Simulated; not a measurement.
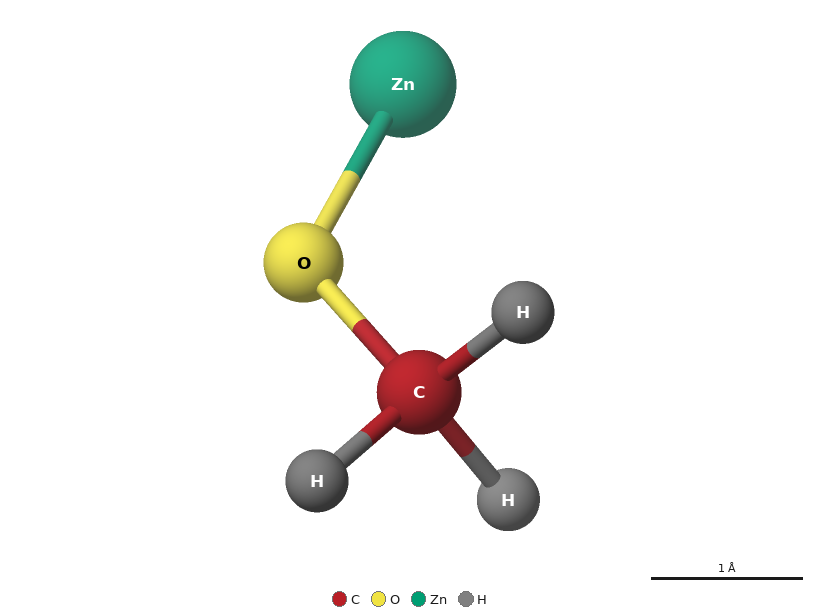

Ball-and-stick drawing of a structure.

The species is neutral and a spin doublet. The geometry was computed by an optimisation with PBE0-D4/def2-TZVP.

Question: Which formula does it have?

Answer: CH₃OZn, 6 atoms: 1 carbon, 3 hydrogen, 1 oxygen and 1 zinc.

Question: How many bonds of each kind are drawn?

Answer: 3 C–H, 1 C–O, 1 O–Zn.

Question: How many sets of symmetry-equivalent atoms are there?

Answer: 5: 1 C, 1 O, 1 Zn, 2 H, 1 H.

More results for the same structure follow; atom numbers are the same in all pictures, views and colours differ.

### Vibrations

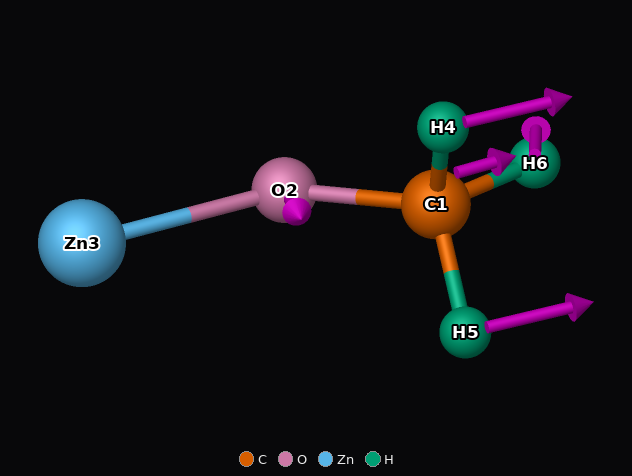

The arrows show one normal mode. Harmonic vibrations computed with UKS PBE0-D4/def2-TZVP at a stationary point of the same level.

Question: At what wavenumber does it lie?

Answer: 184 cm⁻¹; it is mode 2 of 12 counted from the lowest.

### Levels of theory compared

Program: an electronic-structure code.

Tabulate dipole (D), HOMO energy (eV) at these levels: B3LYP-D4/def2-TZVPP; PBE-D4/def2-TZVPP; r2SCAN-D4/def2-TZVPP; ωB97M-V/def2-TZVPP.

```
               level  dipole (D)  HOMO energy (eV)
 B3LYP-D4/def2-TZVPP        1.46             −5.96
   PBE-D4/def2-TZVPP        1.16             −5.12
r2SCAN-D4/def2-TZVPP        1.37             −5.49
  ωB97M-V/def2-TZVPP        1.68             −8.24
```

### Charges

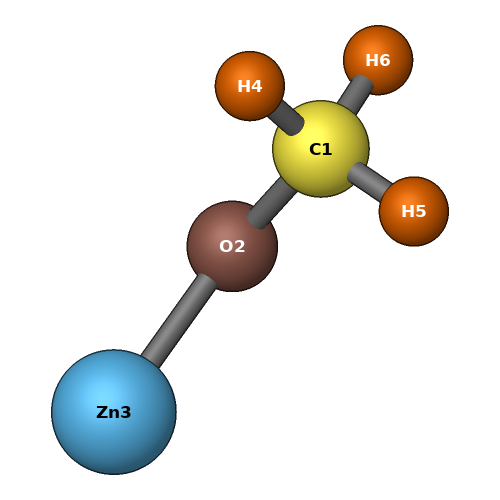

The questions are on Mulliken charges. Method: UKS ωB97M-V/def2-TZVPP.

Question: Which atom carries the highest charge (most positive or least negative)?

Answer: Zn3 (0.37 e).

Question: And the lowest?

Answer: O2 (−0.53 e).

List the Mulliken charges.

```tsv
atom	value (e)
C1	−0.13
O2	−0.53
Zn3	0.37
H4	0.09
H5	0.09
H6	0.11
```

Mulliken values depend strongly on the basis set and can even reverse the polarity of a bond.

Wall-clock times with 6 atoms in the input: PBE-D4/def2-TZVPP single point, 1.1 s; B3LYP-D4/def2-TZVPP single point, 1.7 s; r2SCAN-D4/def2-TZVPP single point, 1.8 s; wB97M-V/def2-TZVPP single point, 4.1 s; PBE0-D4/def2-TZVP relaxation, 7.5 s; PBE0-D4/def2-TZVP vibrational analysis, 24 s. They ran on 4 threads of Intel Xeon 6975P-C. Launch command: `dft run in.yaml --threads 4 --pin off --events-out ev --progress --plain --max-ram 10444MiB`. Each time covers all that its run computed. The hosts were shared with other jobs. The program was a development build.
